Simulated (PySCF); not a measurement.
C3H6ClSi, charge −1, SMILES `[SiH2-]C/C=C\Cl`.

PySCF calculation, LDA (SVWN)/6-311+G**, gas phase; geometry: GFN2-xTB. No frequency check shows the geometry to be a minimum. For an anion such functionals hold the outermost electrons too loosely, so the response is rough. The basis has diffuse s and p functions alone, which still leaves polarisabilities too small, most of all across bonds. GFN2-xTB bond lengths at metals and heavier atoms can be off by up to 0.1 Å and shapes distorted, which carries into these values.

Coordinates in Å:

```
Si1      2.2233   -0.5362   -0.2152
C2       0.8951    0.3231    0.9273
C3       0.0814    1.1069    0.0300
C4      -1.1237    0.8142   -0.4838
Cl5     -2.0710   -0.5520    0.0546
H6       1.4056   -1.0667   -1.3257
H7       2.8497    0.6433   -0.8701
H8       1.4398    0.9392    1.6423
H9       0.3296   -0.4356    1.4645
H10      0.5474    1.9980   -0.3822
H11     -1.6087    1.3469   -1.2856
```

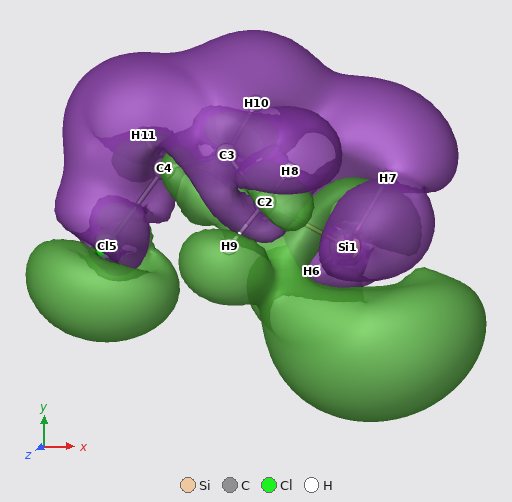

Change of the electron density in a uniform field of 0.10 V/Å, surfaces at ±0.0003 e/Å³ (purple: gain, green: loss).

The field was applied in both directions; the picture shows the one opposite to the script's first.

Along which Cartesian direction does the field point?

Answer. Along −y: electrons gather on the +y side, against the field.

How large is the response?

Answer. The induced dipole is 0.64 D (+0.62 D along the field); α along this axis, from the fields in both directions, is 122 bohr³ (18.1 Å³).

Timing: the PySCF run behind this (11 atoms in its input) took 47 s (wall time) on one thread of Arm Neoverse V2. The host was shared with other jobs.
